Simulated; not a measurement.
**Single-point calculation of Pb2ClO2**

The run: single-point calculation of Pb2ClO2 (5 atoms in the cell). Method and program: DFT PBE, scalar-relativistic, plane waves, PAW, no spin polarisation.

The structure was made by swapping elements on the sites of another compound; it need not be a known phase. It belongs to a series of runs on one base structure; here: EuMn2P2 type (P-3m1, No. 164). Figures and captions count atoms from 1; the log counts them from 0 in places.

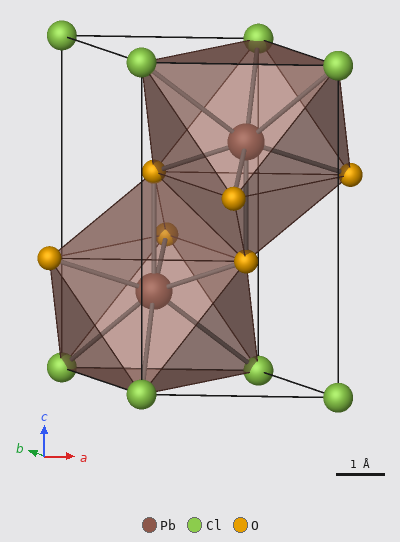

Figure 1. The structure as given in the input (polyhedral view of the cell of the calculation, seen slightly off an axis; polyhedra are completed across the faces of the cell). An atom can appear more than once, as a periodic image.

## Input
```yaml
crystal:
  lattice:
    - [4.1482046785, 0.0, 0.0]
    - [-2.0741023393, 3.5924506317, 0.0]
    - [0.0, 0.0, 7.0428389124]
  atoms:
    - { symbol: Pb, position: [0.3333333333, 0.6666666667, 0.26] }
    - { symbol: Pb, position: [0.6666666667, 0.3333333333, 0.74] }
    - { symbol: Cl, position: [0.0, 0.0, 0.0] }
    - { symbol: O, position: [0.3333333333, 0.6666666667, 0.62] }
    - { symbol: O, position: [0.6666666667, 0.3333333333, 0.38] }
basis:
  ecutwfc: 420
kpoints:
  mp_grid: { grid: [6, 6, 4] }
hamiltonian:
  xc: pbe
scf:
  occupations: { method: gaussian, width: 0.1 }
  lower_state_search: "off"
output:
  forces: true
  stress: true
  eigenvalues: true
```

Run as:
```bash
dft run input.yaml --threads 1 --pin off --max-ram 2560MiB --backend cpu --events-out ev --progress --plain --runs-dir out
```

## What the program printed
```
Engine: dft, aarch64-unknown-linux-gnu
Pseudopotentials: kind: paw
Pseudopotential: Pb, paw, valence charge 14, recommended cutoff 420 eV (normal), Pb.paw
Pseudopotential: Cl, paw, valence charge 7, recommended cutoff 420 eV (normal), Cl.paw
Pseudopotential: O, paw, valence charge 6, recommended cutoff 420 eV (normal), O.paw
Functional definition: PBE
  parameter kappa = 0.804
  parameter beta = 0.06672455060314922
  exchange = pbe_x(kappa = kappa, mu = beta*pi^2/3)
  correlation = pbe_c(beta = beta)
Crystal: 5 atoms, lattice volume = 104.954 Å³
Basis set: ecut = 420 eV, 2033 PW (Γ), exchange–correlation on 60×60×96 points (8 copies of the dense FFT grid, shifted against one another)
Bands: 29, of which v1, the nominal top of the filled ones, is band 24 counted from 1 (23 counted from 0)
Symmetry: 12 space group operations
Space group: P-3m1 (ITA 164), of the structure as read, at distance tolerance 4.7e-5 Å
k-points: 24 of 144
Non-local potential: Pb, projectors of the file, l = 0: 2, l = 1: 2, l = 2: 2, l = 3: 2
Non-local potential: Cl, projectors of the file, l = 0: 2, l = 1: 2, l = 2: 2
Non-local potential: O, projectors of the file, l = 0: 2, l = 1: 2, l = 2: 1
PAW form: soft (Blöchl's): semilocal exchange-correlation on the pseudo side does not see the compensation charge
PAW one-centre angular grid: Pb, 590 points (default); XC on 64 Gauss nodes
PAW one-centre angular grid: Cl, 110 points (default); XC on 64 Gauss nodes
PAW one-centre angular grid: O, 110 points (default); XC on 64 Gauss nodes
Initial density: superposition of atomic densities (neutral atoms: chi_scale 0, normalization atom), corrected by the library's trained network
Initial wavefunctions: pseudopotential atomic-orbital guess
Functional: x = pbe(κ = 0.804, μ = 0.2195149727645171), c = pbe(β = 0.06672455060314922)
SCF iter   1: F=—  HF=-26026.351645 eV  |F-HF|=—  |Δ(HF+E_count)|=         —  Δρ=5.36e-3  dr2=3.65e-2  ethr=1.77e-3  ⟨swp⟩=6.9  Hψ=3115  notcnv=0
preconditioner: auto → LDOS  [metal: Δε(μ)=0.019 eV  Ē_g=14.433 eV  σ=0.100 eV  W_gap=0.11  n_scr=22 (ndim 8)  ℏωp=24.8 eV  f_vac=0.054  D(μ)=4.54/eV (n_scr^D=36)  β→1.0]
SCF iter   2: F=—  HF=-26026.348995 eV  |F-HF|=—  |Δ(HF+E_count)|=   2.65e-3  Δρ=2.38e-3  dr2=5.71e-3  ethr=7.76e-5  ⟨swp⟩=1.6  Hψ=1028  notcnv=0  defer=1
SCF iter   3: F=—  HF=-26026.348270 eV  |F-HF|=—  |Δ(HF+E_count)|=   7.25e-4  Δρ=1.05e-3  dr2=1.93e-3  ethr=1.21e-5  ⟨swp⟩=1.2  Hψ=676  notcnv=0  defer=1
SCF iter   4: F=—  HF=-26026.347994 eV  |F-HF|=—  |Δ(HF+E_count)|=   2.77e-4  Δρ=1.59e-4  dr2=4.84e-5  ethr=4.11e-6  ⟨swp⟩=2.0  Hψ=765  notcnv=0  defer=1
SCF iter   5: F=—  HF=-26026.348026 eV  |F-HF|=—  |Δ(HF+E_count)|=   3.26e-5  Δρ=8.78e-5  dr2=1.04e-5  ethr=1.03e-7  ⟨swp⟩=2.1  Hψ=1220  notcnv=0  defer=1
SCF iter   6: F=—  HF=-26026.348024 eV  |F-HF|=—  |Δ(HF+E_count)|=   2.31e-6  Δρ=3.12e-5  dr2=1.00e-6  ethr=2.22e-8  ⟨swp⟩=2.0  Hψ=1183  notcnv=0  defer=1
SCF iter   7: F=—  HF=-26026.348024 eV  |F-HF|=—  |Δ(HF+E_count)|=   1.52e-7  Δρ=8.24e-6  dr2=1.07e-7  ethr=2.13e-9  ⟨swp⟩=3.0  Hψ=1215  notcnv=0  defer=1
SCF iter   8: F=-26026.348024 eV  HF=-26026.348024 eV  |F-HF|=1.22e-9  |Δ(HF+E_count)|=   1.67e-8  Δρ=2.98e-6  dr2=6.49e-9  ethr=2.13e-10  ⟨swp⟩=9.5  Hψ=3258  notcnv=0
SCF 1 converged in 8 iterations: F = -26026.348024 eV  dr2 = 6.49e-9
  greatest PAW one-centre occupation: 0.982 electrons in one spin orbital (limit 2), on the Pb atom at site 1 (counted from 0), in its partial waves of l = 2
```

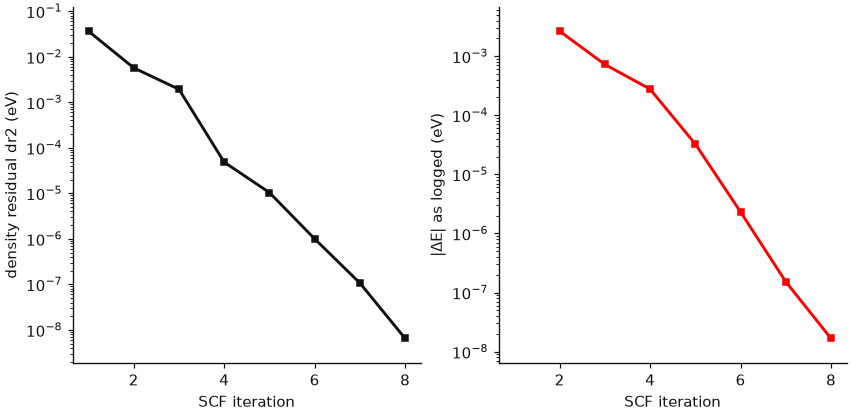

Figure 2. Convergence of the self-consistent field: density residual dr2 and size of the energy change against the SCF iteration. The residual falls at every step.

```
SCF converged after 8 iterations
Free energy (F): -26026.348024 eV
Harris-Foulkes:  -26026.348024 eV  (|F-HF|=1.22e-9)
Internal energy: -26026.325260 eV  (E = F + TS)
E sigma→0 (E₀):  -26026.336642 eV
Entropy (-TS):   -0.022763 eV (-4.553 meV/atom)
Fermi energy:    6.745326 eV
--- Per-component energies (eV) ---
  E_band       = -153.198668
  E_kinetic    = 1077.029802
  E_local      = -3167.792337  (includes V_loc(G=0)·N_el)
  E_nonlocal   = 826.044676
  E_hartree    = 1207.080446
  E_xc         = -694.053950
  E_vxc        = -571.891971  (∫ρ·V_xc dr)
  E_paw        = -21782.214876  (= ΣΔE_a)
  E_vpaw       = -730.756281  (= ΣTr[D̂ρ^β])
  E_aug_tail   = 0.004803  (compensation charges beyond the density's cutoff)
  E_ewald      = -3492.423823
  E_smearing   = -0.022763  (= −TS)
  E_closure    = -0.000000  (closes the sum)
  Σ components = -26026.348024   (vs F -26026.348024, Δ=0.00e0)
--- Forces (eV/Å), atoms counted from 1 ---
  atom   1  Pb     0.00000000    -0.00000000     2.46653504
  atom   2  Pb    -0.00000000     0.00000000    -2.46653504
  atom   3  Cl    -0.00000000    -0.00000000    -0.00000000
  atom   4  O      0.00000000     0.00000000     0.59250298
  atom   5  O     -0.00000000    -0.00000000    -0.59250298
  max |Σ_I F_I| component: 9.25e-18 eV/Å
--- Stress (GPa, compression-positive) ---
       -3.141662      -0.000000      -0.000000
       -0.000000      -3.141662       0.000000
       -0.000000       0.000000      -2.084029
  P = ⅓ Tr σ = -2.7891 GPa (-27.891 kbar)
--- Band table (eV; the first three rows and the last of 24) ---
  k-point 0: bands = ["-9.8157", "-9.6583", "-8.9679", "-8.9628", "-8.9628", "-8.9627", "-8.9627", "-8.9283", "-8.9283", "-8.9033", "-8.9033", "-8.5181", "-8.1621", "-0.6219", "1.2066", "3.7087", "3.7087", "4.3434", "4.5658", "4.9266", "4.9266", "5.7681", "5.7681", "7.1357", "9.8019", "11.6802", "11.6802", "12.5281", "12.5343"]
  k-point 1: bands = ["-9.7892", "-9.6609", "-8.9703", "-8.9703", "-8.9645", "-8.9583", "-8.9583", "-8.9233", "-8.9233", "-8.9052", "-8.9052", "-8.6071", "-8.1086", "-0.4103", "0.8564", "3.7024", "3.7024", "4.3112", "4.9478", "4.9478", "4.9701", "5.7599", "5.7599", "6.9595", "9.7244", "11.3663", "11.3663", "12.1823", "12.9649"]
  k-point 2: bands = ["-9.7585", "-9.6659", "-8.9736", "-8.9736", "-8.9593", "-8.9581", "-8.9581", "-8.9156", "-8.9156", "-8.9098", "-8.9098", "-8.6852", "-8.0695", "0.0547", "0.2735", "3.6963", "3.6963", "4.3034", "4.9695", "4.9695", "5.4364", "5.7512", "5.7512", "6.6624", "9.6657", "11.1656", "11.1656", "11.9059", "13.2956"]
  k-point 23: bands = ["-9.8251", "-9.8251", "-9.2323", "-8.9570", "-8.9385", "-8.9385", "-8.9183", "-8.9154", "-8.8995", "-8.8995", "-8.2061", "-8.2061", "-7.9512", "-0.4249", "-0.4249", "2.3896", "3.2078", "3.2078", "4.6160", "5.0488", "5.1730", "5.1730", "6.7149", "6.7149", "11.1592", "11.2911", "11.2911", "12.4491", "12.4491"]
```

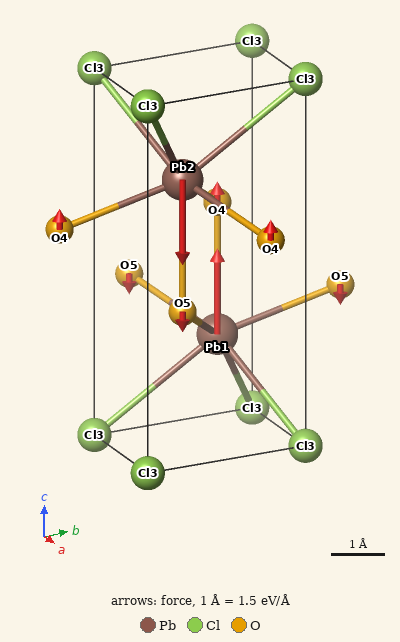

Figure 3. Forces on the atoms as red arrows (ball-and-stick view of the cell of the calculation, seen slightly off an axis; bonded neighbours outside the cell are drawn too; atoms are numbered from 1 in the order of the input). The largest act on Pb1, Pb2 (2.47 eV/Å). The geometry is not a stationary point of this energy.

## Summary

```json
{"quantity": "outcome", "value": "converged"}
{"quantity": "space group (tolerance 0.01 Å)", "value": "P-3m1 (164)"}
{"quantity": "electrons treated", "value": "47"}
{"quantity": "free energy", "value": "−26026.3480 eV"}
{"quantity": "Fermi energy", "value": "6.745 eV"}
{"quantity": "gap on the k-point mesh", "value": "none (metallic)"}
{"quantity": "pressure", "value": "−2.79 GPa"}
{"quantity": "largest force (length of the vector)", "value": "2.467 eV/Å"}
{"quantity": "hardware", "value": "1 thread of Arm Neoverse V1, 24 GiB of memory available, shared host"}
{"quantity": "wall time", "value": "4.7 s"}
{"quantity": "peak memory", "value": "0.37 GiB"}
```

## Notes

Spin–orbit coupling is left out, which matters for Pb. The cell holds an odd number of electrons but the run has no spin polarisation, so a band is left half filled.
